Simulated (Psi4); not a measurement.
## Property calculation of BSiH$_{3}$

BSiH$_{3}$, multiplicity 3, computed with HF/pcseg-1, UHF, ZORA (Psi4 1.11).

The geometry comes from this level: GFN2-xTB.

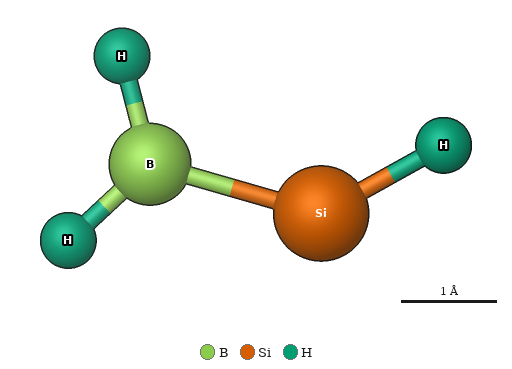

**Figure 1.** The input geometry (ball-and-stick view, seen on its broad side). Bond lengths as drawn: B–H 1.18 Å, B–Si 1.88 Å and H–Si 1.48 Å.

Input (bh3si.in)
```
memory 1.6 GB

molecule {
  0 3
  B     -0.206730    -0.708170     0.126670
  Si     0.760780     0.829450    -0.350440
  H     -1.303690    -0.620750     0.549520
  H      0.263590    -1.779740     0.010050
  H      0.486040     2.279200    -0.335800
  symmetry c1
}

set {
  basis        pcseg-1
  reference    uhf
  relativistic zora
}

e_tot, wfn = energy("scf", return_wfn=True)
oeprop(wfn, "MULTIPOLE(3)", "MBIS_CHARGES", title="SCF")
print_variables()
```

Machine: 1 thread of Intel Xeon (Sapphire Rapids), 192 GiB of memory available, shared host.

Launch command:
```bash
psi4 bh3si.in bh3si.out -n 1
```

The program's output
```
Psi4 1.11 release

Relativistic analytic gradients are not implemented yet, re-routing to finite differences.

   => Loading Basis Set <=

    Name: PCSEG-1
    Role: ORBITAL
    Keyword: BASIS

         ---------------------------------------------------------
                                   SCF
                              UHF Reference
                        1 Threads,   1525 MiB Core
         ---------------------------------------------------------

  ==> Geometry <==

    Molecular point group: c1
    Full point group: C1

    Geometry (in Angstrom), charge = 0, multiplicity = 3:

       Center              X                  Y                   Z               Mass
    ------------   -----------------  -----------------  -----------------  -----------------
         B           -0.645912709330    -1.072056442778     0.321486031901    11.009305360000
         SI           0.321597290670     0.465563557222    -0.155623968099    27.976926534650
         H           -1.742872709330    -0.984636442778     0.744336031901     1.007825032230
         H           -0.175592709330    -2.143626442778     0.204866031901     1.007825032230
         H            0.046857290670     1.915313557222    -0.140983968099     1.007825032230

  Running in c1 symmetry.

  Rotational constants: A =      5.52334  B =      0.44377  C =      0.41076 [cm^-1]
  Rotational constants: A = 165585.42981  B =  13303.75948  C =  12314.37681 [MHz]
  Nuclear repulsion =   36.160537721189336

  Charge       = 0
  Multiplicity = 3
  Electrons    = 22
  Nalpha       = 12
  Nbeta        = 10

  ==> Algorithm <==

  SCF Algorithm Type is DF.
  DIIS enabled.
  MOM disabled.
  Fractional occupation disabled.
  Guess Type is SAD.
  Energy threshold   = 1.00e-06
  Density threshold  = 1.00e-06
  Integral threshold = 1.00e-12

  ==> Primary Basis <==

  Basis Set: PCSEG-1
    Blend: PCSEG-1
    Number of shells: 23
    Number of basis functions: 47
    Number of Cartesian functions: 49
    Spherical Harmonics?: true
    Max angular momentum: 2

   => Loading Basis Set <=

    Name: (PCSEG-1 AUX)
    Role: JKFIT
    Keyword: DF_BASIS_SCF

  ==> Integral Setup <==

  DFHelper Memory: AOs need 0.005 GiB; user supplied 1.118 GiB.
  SCF_SUBTYPE=INCORE selected. In-core MEM_DF algorithm will be used.
  Using in-core AOs.

  ==> MemDFJK: Density-Fitted J/K Matrices <==

    J tasked:                   Yes
    K tasked:                   Yes
    wK tasked:                   No
    Memory [MiB]:              1144
    Algorithm:                 Core
    Schwarz Cutoff:           1E-12
    Mask sparsity (%):       0.3622
    Fitting Condition:        1E-10

   => Auxiliary Basis Set <=

  Basis Set: (PCSEG-1 AUX)
    Blend: DEF2-UNIVERSAL-JKFIT
    Number of shells: 81
    Number of basis functions: 257
    Number of Cartesian functions: 304
    Spherical Harmonics?: true
    Max angular momentum: 4

 OEINTS: Using relativistic (ZORA) kinetic integrals.

        ____  ____  ___  ___
       /_  / / __ \/ _ \/ _ |
        / /_/ /_/ / , _/ __ |
       /___/\____/_/|_/_/ |_|
      ========================

  ==> ZORA Details <==
    Total number of grid points: 1204259
    Total number of batches: 7986
    Using 1 thread(s)

  Minimum eigenvalue in the overlap matrix is 1.1278193666E-02.
  Reciprocal condition number of the overlap matrix is 2.5106505041E-03.
    Using symmetric orthogonalization.

  ==> Pre-Iterations <==

  SCF Guess: Superposition of Atomic Densities via on-the-fly atomic UHF (no occupation information).

   -------------------------
    Irrep   Nso     Nmo
   -------------------------
     A         47      47
   -------------------------
    Total      47      47
   -------------------------

  ==> Iterations <==

                           Total Energy        Delta E     RMS |[F,P]|

   @DF-UHF iter SAD:  -315.34824095641608   -3.15348e+02   0.00000e+00
   @DF-UHF iter   1:  -316.10045886718581   -7.52218e-01   4.41262e-03 ADIIS/DIIS
   @DF-UHF iter   2:  -316.14590022822364   -4.54414e-02   1.82814e-03 ADIIS/DIIS
   @DF-UHF iter   3:  -316.15380391599950   -7.90369e-03   6.69114e-04 ADIIS/DIIS
   @DF-UHF iter   4:  -316.15730860326613   -3.50469e-03   3.27092e-04 ADIIS/DIIS
   @DF-UHF iter   5:  -316.15854898755276   -1.24038e-03   1.53178e-04 ADIIS/DIIS
   @DF-UHF iter   6:  -316.15885555188231   -3.06564e-04   4.21210e-05 DIIS
   @DF-UHF iter   7:  -316.15887038555474   -1.48337e-05   1.62281e-05 DIIS
   @DF-UHF iter   8:  -316.15887210904316   -1.72349e-06   4.75028e-06 DIIS
   @DF-UHF iter   9:  -316.15887223457509   -1.25532e-07   1.53705e-06 DIIS
   @DF-UHF iter  10:  -316.15887224750725   -1.29322e-08   4.28268e-07 DIIS
  Energy and wave function converged.

  ==> Post-Iterations <==

   @Spin Contamination Metric:   8.347681221E-03
   @S^2 Expected:                2.000000000E+00
   @S^2 Observed:                2.008347681E+00
   @S   Expected:                1.000000000E+00
   @S   Observed:                1.000000000E+00

    Orbital Energies [Eh]
    ---------------------

    Alpha Occupied:

       1A    -69.119175     2A     -7.609033     3A     -6.162131
       4A     -4.255506     5A     -4.254992     6A     -4.244961
       7A     -0.774248     8A     -0.644866     9A     -0.516240
      10A     -0.472643    11A     -0.341404    12A     -0.320819

    Alpha Virtual:

      13A      0.064530    14A      0.127007    15A      0.160666
      16A      0.219101    17A      0.235085    18A      0.281756
      19A      0.296519    20A      0.315022    21A      0.354094
      22A      0.428869    23A      0.479546    24A      0.499295
      25A      0.648203    26A      0.697215    27A      0.752520
      28A      0.783068    29A      0.795725    30A      0.882251
      31A      0.915017    32A      1.095556    33A      1.181479
      34A      1.548465    35A      1.780233    36A      1.883244
      37A      1.947929    38A      2.071016    39A      2.189771
      40A      2.217364    41A      2.391249    42A      2.435153
      43A      2.567341    44A      2.750113    45A      2.766498
      46A      3.351954    47A      3.502199

    Beta Occupied:

       1A    -69.108545     2A     -7.606330     3A     -6.148103
       4A     -4.238862     5A     -4.230371     6A     -4.229635
       7A     -0.714608     8A     -0.593276     9A     -0.502674
      10A     -0.449181

    Beta Virtual:

      11A      0.012443    12A      0.045516    13A      0.128261
      14A      0.155680    15A      0.193409    16A      0.241005
      17A      0.242397    18A      0.323001    19A      0.331126
      20A      0.357293    21A      0.396954    22A      0.467511
      23A      0.513414    24A      0.526819    25A      0.671451
      26A      0.725477    27A      0.827944    28A      0.868589
      29A      0.873481    30A      0.886781    31A      0.934335
      32A      1.124540    33A      1.204277    34A      1.559570
      35A      1.796912    36A      1.889274    37A      1.951120
      38A      2.082406    39A      2.198518    40A      2.225665
      41A      2.394372    42A      2.439260    43A      2.572695
      44A      2.752776    45A      2.772927    46A      3.354134
      47A      3.504153

    Final Occupation by Irrep:
              A
    DOCC [    10 ]
    SOCC [     2 ]
    NA   [    12 ]
    NB   [    10 ]

  @DF-UHF Final Energy:  -316.15887224750725

   => Energetics <=

    Nuclear Repulsion Energy =             36.1605377211893355
    One-Electron Energy =                -508.1012170262440009
    Two-Electron Energy =                 155.7818070575474394
    Total Energy =                       -316.1588722475072473

  UHF NO Occupations:
  HONO-2 :   10  A 1.9962100
  HONO-1 :   11  A 1.0000000
  HONO-0 :   12  A 1.0000000
  LUNO+0 :   13  A 0.0037900
  LUNO+1 :   14  A 0.0001803
  LUNO+2 :   15  A 0.0001305
  LUNO+3 :   16  A 0.0000782

Computation Completed

Properties will be evaluated at   0.000000,   0.000000,   0.000000 [a0]

Properties computed using the SCF density matrix

 Multipole Moments:

 ------------------------------------------------------------------------------------
     Multipole            Electronic (a.u.)      Nuclear  (a.u.)        Total (a.u.)
 ------------------------------------------------------------------------------------

 L = 1.  Multiply by 2.5417464519 to convert [e a0] to [Debye]
 Dipole X            :          1.1597140           -1.1315862            0.0281279
 Dipole Y            :          0.2467294           -0.1045807            0.1421486
 Dipole Z            :         -0.4673963            0.4477001           -0.0196962
 Magnitude           :                                                    0.1462373

 ------------------------------------------------------------------------------------

	total time  =          6 seconds =       0.10 minutes

Properties will be evaluated at   0.000000,   0.000000,   0.000000 [a0]

Properties computed using the SCF density matrix

 Multipole Moments:

 ------------------------------------------------------------------------------------
     Multipole            Electronic (a.u.)      Nuclear  (a.u.)        Total (a.u.)
 ------------------------------------------------------------------------------------

 L = 1.  Multiply by 2.5417464519 to convert [e a0] to [Debye]
 Dipole X            :          1.1597140           -1.1315862            0.0281279
 Dipole Y            :          0.2467294           -0.1045807            0.1421486
 Dipole Z            :         -0.4673963            0.4477001           -0.0196962
 Magnitude           :                                                    0.1462373

 L = 2.  Multiply by 1.3450342976 to convert [e a0^2] to [Debye ang]
 Quadrupole XX       :        -40.8220960           23.5854450          -17.2366510
 Quadrupole XY       :        -27.8867209           27.6423904           -0.2443305
 Quadrupole XZ       :         11.4681118          -10.9945840            0.4735278
 Quadrupole YY       :        -81.7317480           64.3294701          -17.4022779
 Quadrupole YZ       :         15.1056437          -14.9259113            0.1797324
 Quadrupole ZZ       :        -21.5155856            5.2555808          -16.2600048
 Traceless XX        :          7.2010472           -7.4713869           -0.2703398
 Traceless YY        :        -33.7086048           33.2726381           -0.4359667
 Traceless ZZ        :         26.5075576          -25.8012512            0.7063065

 L = 3.  Multiply by 0.7117614979 to convert [e a0^3] to [Debye ang^2]
 Octupole XXX        :         46.5861145          -41.7127974            4.8733171
 Octupole XXY        :         34.0569841          -31.1438409            2.9131432
 Octupole XXZ        :        -20.1706404           18.3034796           -1.8671609
 Octupole XYY        :         37.1302387          -34.1504827            2.9797560
 Octupole XYZ        :        -15.4239926           14.3650164           -1.0589761
 Octupole XZZ        :          9.1027145           -8.0763851            1.0263294
 Octupole YYY        :         64.5122598          -57.5398735            6.9723863
 Octupole YYZ        :        -18.5378905           17.0127265           -1.5251640
 Octupole YZZ        :          7.8473104           -6.7049411            1.1423693
 Octupole ZZZ        :         -4.3640787            3.5870893           -0.7769894

 ------------------------------------------------------------------------------------
  ==> Computing MBIS Charges <==

  Electron Count from Grid (Expected Number): 22.00000 (22.00000)
  Difference: -0.00000

  MBIS Charges: (a.u.)
   Center  Symbol  Z      Pop.       Charge
      1       B    5    4.810318    0.189682
      2      SI   14   13.861980    0.138020
      3       H    1    1.117448   -0.117448
      4       H    1    1.104939   -0.104939
      5       H    1    1.105313   -0.105313

  MBIS Dipoles: [e a0]
   Center  Symbol  Z        X           Y           Z
      1       B    5   -0.088075   -0.135085    0.043506
      2      SI   14   -0.087990    0.245059    0.018647
      3       H    1   -0.082527    0.009275    0.031569
      4       H    1    0.034373   -0.082736   -0.008317
      5       H    1   -0.012333    0.106028   -0.001974

  MBIS Quadrupoles: [e a0^2]
   Center  Symbol  Z      XX        XY        XZ        YY        YZ        ZZ
      1       B    5   -4.4022   -0.1062    0.2648   -4.5531    0.0929   -3.8520
      2      SI   14   -10.1602   -0.1651    0.0704   -10.2560    0.0807   -10.0394
      3       H    1   -0.7769   -0.0134    0.0084   -0.7924    0.0074   -0.7614
      4       H    1   -0.7596   -0.0121    0.0088   -0.7649    0.0064   -0.7427
      5       H    1   -0.8115    0.0133   -0.0034   -0.7948   -0.0067   -0.8162

  MBIS Octupoles: [e a0^3]
   Center  Symbol  Z      XXX       XXY       XXZ       XYY       XYZ       XZZ       YYY       YYZ       YZZ       ZZZ
      1       B    5   -0.1614   -0.1685   -0.0947   -0.2555   -0.0461   -0.1351   -0.1705    0.0738   -0.2734    0.2780
      2      SI   14   -1.4992    0.9063    0.0214    0.6403   -0.1849   -0.5611    1.0116   -0.2330    0.7459    0.5956
      3       H    1   -0.0355   -0.0008    0.0195   -0.0494    0.0046   -0.0019    0.0525    0.0161   -0.0013   -0.0051
      4       H    1    0.0625   -0.0208   -0.0263   -0.0135    0.0094    0.0062   -0.0729    0.0101   -0.0025    0.0005
      5       H    1   -0.0260    0.0636    0.0005    0.0129   -0.0005   -0.0078    0.1082   -0.0036    0.0660   -0.0040

  MBIS Radial Moments:
   Center  Symbol  Z      [a0^2]      [a0^3]      [a0^4]
      1       B    5   12.807334   35.843411   121.577705
      2      SI   14   30.455647   97.074690   383.054088
      3       H    1    2.330710    4.797870   11.888976
      4       H    1    2.267165    4.625249   11.366354
      5       H    1    2.422497    5.056858   12.641159

  MBIS Valence Widths: [a0]
   Center  Symbol  Z     Width
      1       B    5    0.587635
      2      SI   14    0.720257
      3       H    1    0.420680
      4       H    1    0.417496
      5       H    1    0.432801

  MBIS Valence Charges: (a.u.)
   Center  Symbol  Z     Charge
      1       B    5   -3.126951
      2      SI   14   -4.654341
      3       H    1   -1.117448
      4       H    1   -1.104939
      5       H    1   -1.105313

  Variable Map:
  ----------------------------------------------------------------------------
  "CURRENT ENERGY"           =>    -316.158872247507
  "CURRENT REFERENCE ENERGY" =>    -316.158872247507
  "DD SOLVATION ENERGY"      =>       0.000000000000
  "HF KINETIC ENERGY"        =>     315.076526744293
  "HF POTENTIAL ENERGY"      =>    -631.235398991800
  "HF TOTAL ENERGY"          =>    -316.158872247507
  "HF VIRIAL RATIO"          =>       2.003435182920
  "NUCLEAR REPULSION ENERGY" =>      36.160537721189
  "ONE-ELECTRON ENERGY"      =>    -508.101217026244
  "PCM POLARIZATION ENERGY"  =>       0.000000000000
  "PE ENERGY"                =>       0.000000000000
  "SCF ITERATION ENERGY"     =>    -316.158872247507
  "SCF ITERATIONS"           =>      10.000000000000
  "SCF TOTAL ENERGY"         =>    -316.158872247507
  "TWO-ELECTRON ENERGY"      =>     155.781807057547

  Array Variable Map:
  ----------------------------------------------------------------------------
  "CURRENT DIPOLE"           =>       0.028127873301 ... -0.019696171825 1 by 3
  "SCF DIPOLE"               =>       0.028127873301 ... -0.019696171825 1 by 3
  "SCF OCTUPOLE"             =>       4.873317099242 ... -0.776989439844 1 by 10
  "SCF QUADRUPOLE"           =>     -17.236650989230 ... -16.260004762237 1 by 6
  "SCF TOTAL ENERGIES"       =>    -315.348240956416 ... -316.158872247507 1 by 11

    Psi4 run time: 0:00:09.24
```

Results in brief

| quantity | value |
| --- | --- |
| outcome | converged |
| total energy | −316.158872 hartree |
| basis functions | 47 |
| ⟨S²⟩ | 2.008 |
| dipole moment | 0.37 D |
| wall time | 11 s |
| peak memory | 0.34 GiB |
